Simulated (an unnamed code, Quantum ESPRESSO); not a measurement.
# 2H-WSeTe, 1 layer: the dipole at a withheld member of a series

Method. Quantum ESPRESSO 7.5, PBE, PseudoDojo fully relativistic norm-conserving. Cell and atoms are relaxed without a field with a D3(BJ) correction and then held. Sawtooth field with dipole correction, 17 Å of vacuum in the starting cell, Fermi-Dirac smearing of 0.002 Ry; bands along a path at each field. Spin-orbit coupling with fully relativistic files. The series steps the field along the normal.

```tsv
field along the normal	dipole (e Å)
0 V/Å	−0.0393
0.1 V/Å	−0.0062
0.2 V/Å	0.0269
0.3 V/Å	0.0601
```

One more run was made and is withheld. What is the dipole at 0.4 V/Å?

**Worked estimate.** The rows at 0.2 V/Å and 0.3 V/Å give a slope of (0.0601 − (0.0269))/(0.3 − (0.2)) = 0.332, so a straight line gives 0.0933 e Å. A parabola through these and the row at 0.1 V/Å gives 0.0934 e Å.

**The withheld run.** 0.0933 e Å. The line misses by 0.0000 and the parabola by +0.0001 e Å. Both misses are under 5 % of the step from the nearer row.

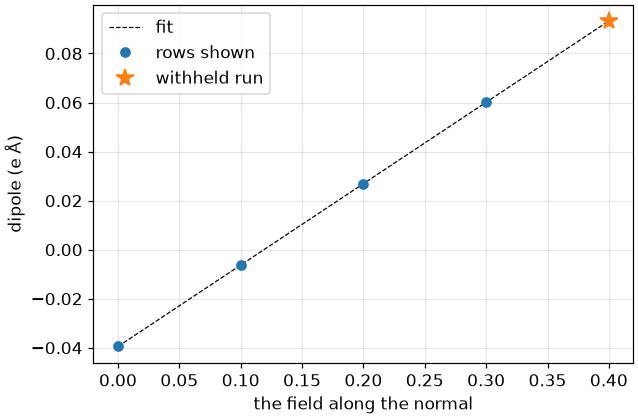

The rows shown, the fit and the withheld run.

**Limits.** Ions are held; semilocal gaps are too small; in strong fields empty levels can belong to the vacuum; one stacking. Members without a usable value, or on the other side of zero field or charge, are not listed.

Measured cost of this study's runs, whether or not they are used above (TeWSe, 3 atoms), all on 4 MPI ranks of Arm Neoverse V1, shared host:

| program | run | level | k-mesh | cutoff | runs | wall time |
| --- | --- | --- | --- | --- | --- | --- |
| Quantum ESPRESSO's pw.x | SCF | PBE, spin-orbit | 6×6×1 | 78 Ry | 7 | 3.9 to 5 min each |
| Quantum ESPRESSO's pp.x | post-processing | PBE | – | – | 7 | 1 to 1.1 s each |
| Quantum ESPRESSO's pw.x | bands at fixed density | PBE, spin-orbit | – | 78 Ry | 7 | 3.7 to 4.3 min each |

Each time is that of one step. Some steps read the files of earlier runs, which need not all be listed here.

[Logs are printed without paths, hosts, clocks, repeated set-up lines and the standing remarks that a program may print on its own settings, such as how far it seeks lower states.]
